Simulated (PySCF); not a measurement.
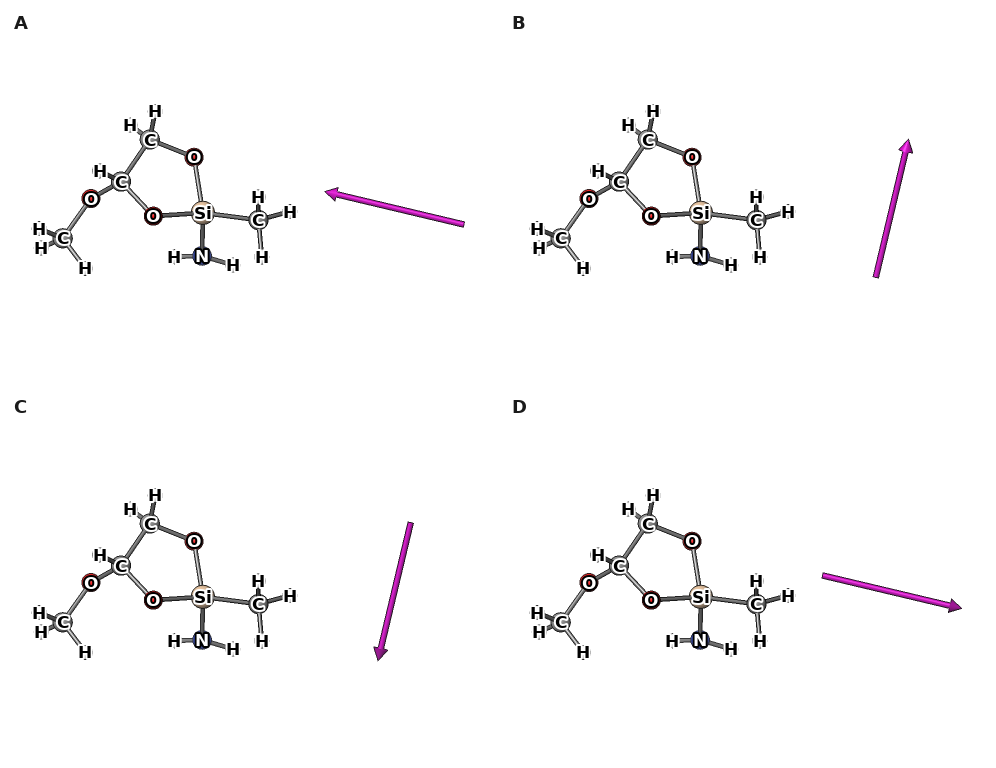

The same molecule four times, each with an arrow. The computed structure is the end point of a GFN2-xTB optimisation. No frequency run is at hand to confirm it as a minimum. Method: PBE0/pcSseg-1, gas phase (PySCF 2.14.0).

Question: Which arrow points along the dipole moment, from the negative to the positive end?

Answer: C. The dipole moment is 0.61 D.

The geometry is semi-empirical. Around Si such bond lengths and angles can be off by a tenth of an ångström or more and by several degrees, and values that hang on the shape move with them.

The PBE0/pcSseg-1 NMR shielding run behind this (20 atoms in its input) needed 60 s on one thread of Arm Neoverse V1, with a peak memory of 1 GiB. The host was shared with other jobs.
